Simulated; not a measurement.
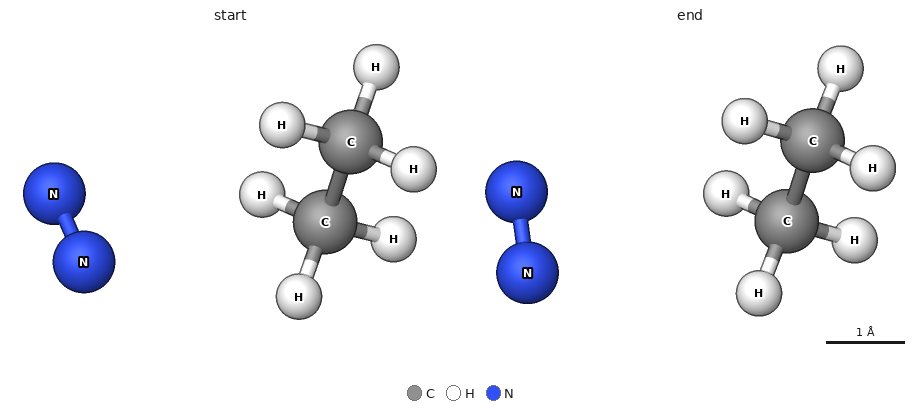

The structure of C$_{2}$H$_{6}$N$_{2}$ before (left) and after (right) a relaxation, at one scale.

Style: ball-and-stick. Shown from a free direction.

These are results of an electronic-structure code, RKS PBE0-D4/def2-TZVP, not measurements. Set-up: force threshold 0.005 eV/Å; at most 200 steps.

What changed between the two?

Over 26 accepted moves (37 points after the start) the energy falls by 6.86 kJ/mol. The largest force component goes from 2.8 to 0.0024 eV/Å. The line search rejected the trial steps at points 5, 6, 7, 10, 12, 14, 15, 29 and more of the run, counted from 0. The forces were under the threshold at step 4 (counted from 0), but the run went on from there. The atom that moves furthest after the best rigid fit is an N atom (0.27 Å). By element the largest moves are N 0.27 Å, H 0.08 Å, C 0.04 Å. Near-neighbour distances that change, for instance: N–N 1.112 → 1.089 Å, C–H 1.110 → 1.093 Å, C–C 1.528 → 1.519 Å. The run took 35 s on 4 threads of Intel Xeon Platinum 8488C, with other jobs on the host.

Limits of the set-up: the start holds two separate molecules, 3.1 Å apart at their closest, whose relative position is a soft coordinate.
